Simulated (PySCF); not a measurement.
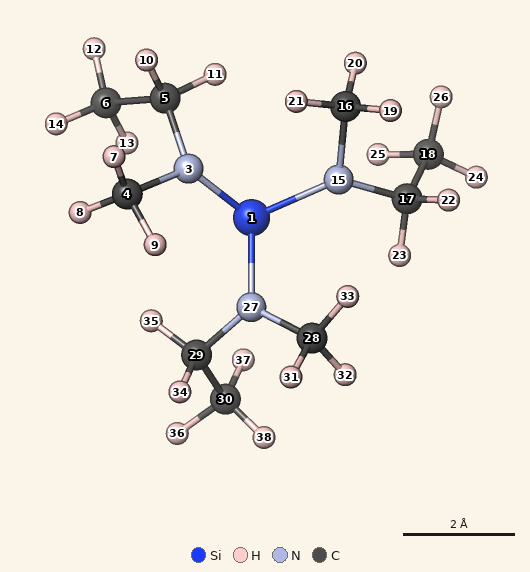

This is the input geometry for a relaxation of C₉H₂₅N₃Si. Style: ball-and-stick. Shown face on.

The start comes from GFN2-xTB. Its atoms were then displaced at random by about 0.03 Å.

Computed with PBE0-D3(BJ)/def2-SVP geometry optimisation, gas phase in PySCF.

```xyz
38

Si    0.0622   -0.0687    0.1030
H    -0.0732   -0.1194    1.5634
N     1.5782   -0.0252   -0.4651
C     2.2802   -1.0402   -1.2985
C     2.6202    0.7317    0.2379
C     3.3175   -0.0033    1.3839
H     2.9518   -0.6219   -1.9659
H     2.7118   -1.8337   -0.7354
H     1.3713   -1.4638   -1.8168
H     3.3745    1.1031   -0.4144
H     2.1002    1.6114    0.7248
H     4.0250    0.6435    1.9478
H     2.5052   -0.3768    2.0569
H     3.8532   -0.8409    1.0114
N    -0.7409    1.4450   -0.4320
C     0.0149    2.5988   -1.0053
C    -2.0050    1.8949    0.0920
C    -1.9607    2.7440    1.3751
H    -0.6094    3.0450   -1.7640
H     0.2715    3.3196   -0.2761
H     0.8447    2.1519   -1.5498
H    -2.5470    2.3439   -0.7034
H    -2.5354    0.9821    0.2690
H    -2.9474    2.9228    1.7243
H    -1.3022    2.1794    2.1294
H    -1.4955    3.7254    1.1423
N    -0.8428   -1.3598   -0.5905
C    -1.9853   -1.1339   -1.4221
C    -0.6085   -2.6619   -0.1663
C    -1.6221   -3.0187    0.9128
H    -2.0191   -1.9103   -2.2526
H    -2.9191   -1.3195   -0.9379
H    -2.0066   -0.1280   -1.8741
H    -0.6860   -3.3623   -0.9684
H     0.3887   -2.6643    0.2304
H    -1.3374   -4.0517    1.3453
H    -1.5460   -2.2727    1.8223
H    -2.5713   -3.1505    0.5670
```

**What does the optimiser find from here?**

Over 12 geometry steps the energy falls by 186.6 kJ/mol. H37 moves most after the best rigid fit: 0.74 Å. By element the largest moves are H 0.74 Å, C 0.40 Å, N 0.25 Å, Si 0.16 Å. Among the contacts that change: Si1–N3 1.620 → 1.734 Å, C30–H38 1.019 → 1.101 Å, C30–H37 1.179 → 1.101 Å, C4–H7 1.035 → 1.109 Å. Bond angles that change, for instance: N3–C4–H9 97.7° → 109.6°, C4–N3–C5 106.6° → 116.6°, H20–C16–H21 116.1° → 107.3°. Cost: 7 min on 2 threads of AMD EPYC 9R45 96-Core Processor, with other jobs on the host.

History of the run:

```csv
step,"E − E(0), kJ/mol"
0,0.00
1,-149.97
2,-168.51
3,-178.39
4,-180.35
5,-182.28
6,-183.98
7,-185.28
8,-185.51
9,-186.31
10,-186.45
11,-186.53
12,-186.56
```

Final geometry:

```xyz
38

Si    0.0069   -0.0334    0.2498
H    -0.0547   -0.1736    1.7417
N     1.6694   -0.0819   -0.2400
C     2.1519   -0.8343   -1.3666
C     2.6436    0.7202    0.4671
C     3.6497   -0.0841    1.2796
H     2.5888   -0.1804   -2.1489
H     2.9281   -1.5723   -1.0897
H     1.3204   -1.3919   -1.8216
H     3.1836    1.3754   -0.2475
H     2.1029    1.4066    1.1425
H     4.3587    0.5810    1.7970
H     3.1335   -0.6951    2.0361
H     4.2382   -0.7620    0.6427
N    -0.7063    1.4803   -0.2048
C    -0.1265    2.3979   -1.1482
C    -1.9870    1.8530    0.3546
C    -1.9319    3.0171    1.3350
H    -0.7948    2.5767   -2.0147
H     0.1028    3.3860   -0.7056
H     0.8173    1.9856   -1.5329
H    -2.6990    2.0909   -0.4625
H    -2.4116    0.9707    0.8650
H    -2.9351    3.2524    1.7231
H    -1.2797    2.7737    2.1880
H    -1.5393    3.9293    0.8600
N    -0.8817   -1.3483   -0.4462
C    -1.7360   -1.2166   -1.5960
C    -0.7430   -2.6790    0.1040
C    -1.9803   -3.1880    0.8321
H    -1.3838   -1.8312   -2.4492
H    -2.7814   -1.5139   -1.3900
H    -1.7557   -0.1672   -1.9242
H    -0.4663   -3.3908   -0.7004
H     0.1112   -2.6795    0.8033
H    -1.8183   -4.2051    1.2220
H    -2.2270   -2.5281    1.6782
H    -2.8568   -3.2246    0.1672
```

After the run, drawn alike:

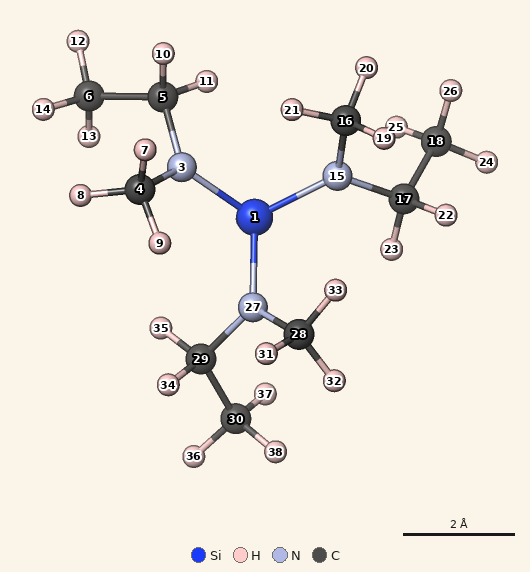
